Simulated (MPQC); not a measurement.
# BH3 (borane) at 3 levels

Wanted: a comparison of 3 runs (HF/3-21G, UHF/6-31G*, HF/def2-SVP) of BH3 (borane). 

The results are computed with MPQC 2.3.1.

3 further runs of the same task are left out: 1 that didn't finish, 2 set aside as unsound or not needed.

### 1 Starting point

The species is BH3 (4 atoms), meant as a singlet with charge 0. As SMILES, `B`. Geometry: relaxed at PBE0-D4/def2-TZVP.

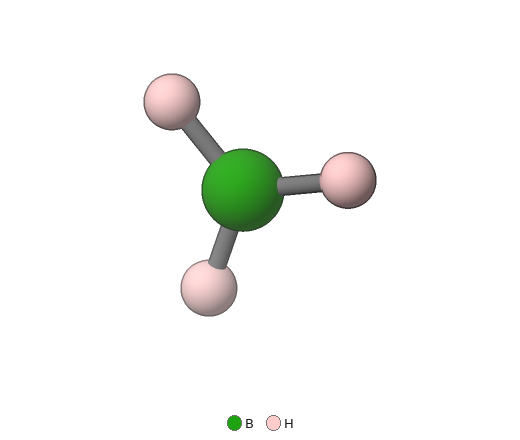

Viewed from a chosen angle; boron green, hydrogen pink.

### 2 Energy and forces at HF/3-21G (run 1)

Contents of input.in:

```
% emacs should use -*- KeyVal -*- mode
molecule<Molecule>: (
   symmetry = c1
   unit = bohr
   { atoms geometry } = {
      B  [ 0.02626719 -0.02853486 -0.00963760 ]
      H  [ 1.85608900 0.72130846 1.07487622 ]
      H  [ -0.52194236 -2.21438107 0.08125822 ]
      H  [ -1.25553404 1.40765699 -1.18466931 ]
   }
)
basis<GaussianBasisSet>: (
   name = "3-21G"
   molecule = $:molecule
   basisdir = "."
   puream = yes
)
mpqc: (
   checkpoint = no
   savestate = no
   restart = no
   do_energy = yes
   do_gradient = yes
   optimize = no
   mole<CLHF>: (
      molecule = $:molecule
      basis = $:basis
      total_charge = 0
      memory = 1000000000
      print_evals = yes
      print_npa = yes
      maxiter = 120
      value_accuracy = 1e-08
      guess_wavefunction<CLHF>: (
         molecule = $:molecule
         total_charge = 0
         memory = 1000000000
         value_accuracy = 1e-3
         basis<GaussianBasisSet>: (
            name = "MINI (Huzinaga)"
            molecule = $:molecule
         )
      )
   )
)
```

The basis set 3-21G is read from a file made from the Basis Set Exchange's data (not shown).

Launch:

```
$ mpqc -o input.out input.in
```

The log of the run:

```text
MPQC: Massively Parallel Quantum Chemistry
[...]
      CLSCF::init: total charge = 0
[...]
      nbasis = 8
[...]
      iter     1 energy =  -26.0713639473 delta = 4.49572e-01
[...]
  LUMO is     5   A =   0.076755
  total scf energy =  -26.2372526980
[...]
Value of the MolecularEnergy:  -26.2372526980
  Gradient of the MolecularEnergy:
      1    0.0000006185
      2    0.0000021738
      3   -0.0000244035
      4    0.0024051952
      5    0.0009946644
      6    0.0014314976
      7   -0.0007277206
      8   -0.0028812563
      9    0.0001242283
     10   -0.0016780931
     11    0.0018844181
     12   -0.0015313224
[...]
      symmetry = c1
[...]
```

Run time: 0.1 s. Hardware: 1 thread of Arm Neoverse V1, shared host.

### 3 Energy and gradient at UHF/6-31G(d) (spherical functions) (run 2)

Contents of input.in:

```
molecule<Molecule>: (
    symmetry = c1
    unit = angstrom
    { atoms geometry } = {
        B  [ 0.013900 -0.015100 -0.005100 ]
        H  [ 0.982200 0.381700 0.568800 ]
        H  [ -0.276200 -1.171800 0.043000 ]
        H  [ -0.664400 0.744900 -0.626900 ]
    }
)
basis<GaussianBasisSet>: (
    name = "6-31G*"
    molecule = $:molecule
    basisdir = "."
    puream = yes
)
mpqc: (
    checkpoint = no
    savestate = no
    restart = no
    do_energy = yes
    do_gradient = yes
    optimize = no
    mole<UHF>: (
        molecule = $:molecule
        basis = $:basis
        total_charge = 0
        multiplicity = 1
        memory = 1000000000
        print_evals = yes
        print_npa = yes
        maxiter = 60
        guess_wavefunction<UHF>: (
            molecule = $:molecule
            total_charge = 0
            multiplicity = 1
            memory = 1000000000
            value_accuracy = 1e-3
            basis<GaussianBasisSet>: (
                name = "3-21G"
                molecule = $:molecule
            )
        )
    )
)
```

The basis set 6-31G* is read from a file made from the Basis Set Exchange's data (not shown).

Launch:

```
$ mpqc input.in > input.out
```

The log of the run:

```text
MPQC: Massively Parallel Quantum Chemistry
[...]
      USCF::init: total charge = 0
[...]
      iter     1 energy =  -26.1544890439 delta = 2.09122e-01
[...]
  <S^2>      = -0.000000
  total scf energy =  -26.3892975219
[...]
Value of the MolecularEnergy:  -26.3892975219
  Gradient of the MolecularEnergy:
      1    0.0000007274
      2    0.0000017967
      3   -0.0000248234
      4    0.0022918642
      5    0.0009483465
      6    0.0013645039
      7   -0.0006938053
      8   -0.0027457681
      9    0.0001187526
     10   -0.0015987863
     11    0.0017956250
     12   -0.0014584330
[...]
      symmetry = c1
[...]
      nbasis = 20
[...]
    nalpha = 4
    nbeta = 4
[...]
```

It took 0.14 s on 1 thread of Arm Neoverse V1, shared host.

### 4 Energy and forces at HF/def2-SVP (run 3)

Contents of job.in:

```
molecule<Molecule>: (
    symmetry = c1
    unit = bohr
    { atoms geometry } = {
        B  [ 0.02626719 -0.02853486 -0.00963760 ]
        H  [ 1.85608900 0.72130846 1.07487622 ]
        H  [ -0.52194236 -2.21438107 0.08125822 ]
        H  [ -1.25553404 1.40765699 -1.18466931 ]
    }
)
basis<GaussianBasisSet>: (
    name = "def2-SVP"
    molecule = $:molecule
    basisdir = "."
    puream = yes
)
mpqc: (
    checkpoint = no
    savestate = no
    restart = no
    do_energy = yes
    do_gradient = yes
    optimize = no
    mole<CLHF>: (
        molecule = $:molecule
        basis = $:basis
        total_charge = 0
        memory = 1000000000
        print_evals = yes
        print_npa = yes
        maxiter = 120
        value_accuracy = 1e-08
        guess_wavefunction<CLHF>: (
            molecule = $:molecule
            total_charge = 0
            memory = 1000000000
            value_accuracy = 1e-3
            basis<GaussianBasisSet>: (
                name = "3-21G"
                molecule = $:molecule
            )
        )
    )
)
```

The basis set def2-SVP is read from a file made from the Basis Set Exchange's data (not shown).

Launch:

```
$ mpqc -o job.out job.in
```

The log of the run:

```text
MPQC: Massively Parallel Quantum Chemistry
[...]
      CLSCF::init: total charge = 0
[...]
      nbasis = 15
[...]
      iter     1 energy =  -26.1544873320 delta = 2.09122e-01
[...]
  LUMO is     5   A =   0.068416
  total scf energy =  -26.3704445616
[...]
Value of the MolecularEnergy:  -26.3704445616
  Gradient of the MolecularEnergy:
      1   -0.0000001580
      2    0.0000029469
      3   -0.0000243079
      4   -0.0017962425
      5   -0.0007271047
      6   -0.0010584764
      7    0.0005310547
      8    0.0021378012
      9   -0.0000843292
     10    0.0012653458
     11   -0.0014136434
     12    0.0011671135
[...]
      symmetry = c1
[...]
```

It took 0.2 s on 1 thread of Arm Neoverse V1, shared host.

### 5 The series

| run | level | starting guess | SCF convergence threshold | energy (Eh) | HOMO energy (eV) | LUMO energy (eV) | HOMO–LUMO gap (eV) | wall time |
| --- | --- | --- | --- | --- | --- | --- | --- | --- |
| 1 | HF/3-21G | MINI (Huzinaga) | 1e-08 | -26.237253 | -13.57 | 2.09 | 15.66 | 0.1 s |
| 2 | UHF/6-31G* (spherical functions) | 3-21G | – | -26.389298 | – | – | – | 0.14 s |
| 3 | HF/def2-SVP | 3-21G | 1e-08 | -26.370445 | -13.55 | 1.86 | 15.42 | 0.2 s |

### 6 Summary of results

| quantity | value |
| --- | --- |
| run 3: total energy | -26.37044 Eh |
| run 3: HOMO energy | -13.55 eV |
| run 3: LUMO energy | 1.86 eV |
| run 3: HOMO–LUMO gap | 15.42 eV |
| run 3: largest force on an atom | 0.115 eV/Å |

What this shows: Over the runs the total energy spans 4.137 eV. All runs together took 0.44 s, the longest 0.2 s.
